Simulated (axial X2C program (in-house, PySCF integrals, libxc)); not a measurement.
# Relativistic diatomic calculation, with input and output: RbFe

RbFe, single determinant with Ω = 9/2 (not the lowest found). The distance is the PBE0 minimum at charge 0. Level asked for: expectation values, HF and Kohn-Sham, two-component X2C with atomic mean-field Coulomb and Gaunt terms, Rb dyall-cv3z, Fe dyall-cv3z (cores contracted) (axial X2C program (in-house, PySCF integrals, libxc)).

## Input
```
{"zs": [37, 26], "q": 0, "bas": ["dyall-cv3z", "dyall-cv3z"], "r0": 3.26, "levels": ["PBE0", "HF", "PBE", "PBE50", "B3LYP"], "nst": 3}
```

The line is the task of a batch: nuclear charges, charge, bases, the levels to run, a first guess of the distance and further settings. This report covers the levels named above. The log is that of the reference distance.

Hardware: 1 thread of AMD EPYC (Zen 5), 16 GiB of memory available, shared host.

The run was one of a batch that the task file lists, launched with:
```bash
python <driver script> task.json out
```

## The program's output
```
two-component X2C + atomic mean field  PBE0
basis functions 236  fitting functions 1272  grid points 5807
iter        total energy     max residual
   1      -4251.713880082     1.44e-01
   2      -4251.735062357     1.30e-03
   3      -4251.735030007     4.10e-03
   4      -4251.735087482     4.46e-04
   5      -4251.735088409     8.57e-05
   6      -4251.735088509     6.15e-05
   7      -4251.735088535     1.35e-05
   8      -4251.735088542     1.00e-05
   9      -4251.735088547     3.26e-06
  10      -4251.735088548     8.39e-07
converged
one-electron -6199.16536320  Coulomb 1951.47805465  exact exchange -38.64358097  xc functional -118.67303267  nuclear repulsion 154.82617911  atomic mean-field constant -1.55734547
```

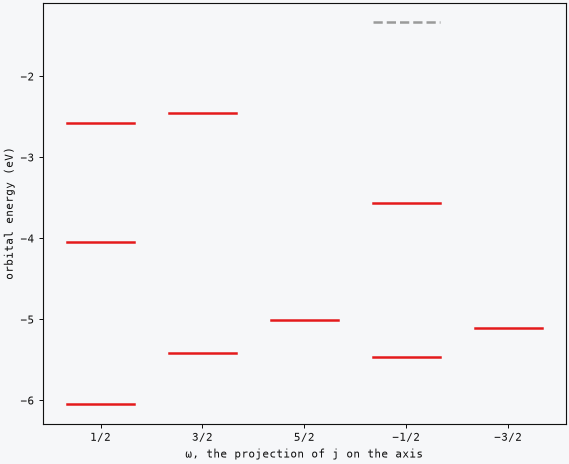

Orbital energies (PBE0) near the frontier at 3.29 Å, filled (solid) and empty (dashed). The highest filled spinor (3/2; 99 % Fe d) lies at −2.45 eV, the lowest empty one (−1/2; 42 % Rb p, 38 % Rb s) at −1.33 eV.

## Outcome

| quantity | value |
| --- | --- |
| outcome | PBE not converged |
| wall time | 5.9 s |
| peak memory | 0.53 GiB |

## What went wrong

The SCF did not converge for PBE; the log shown is that of a level that did.
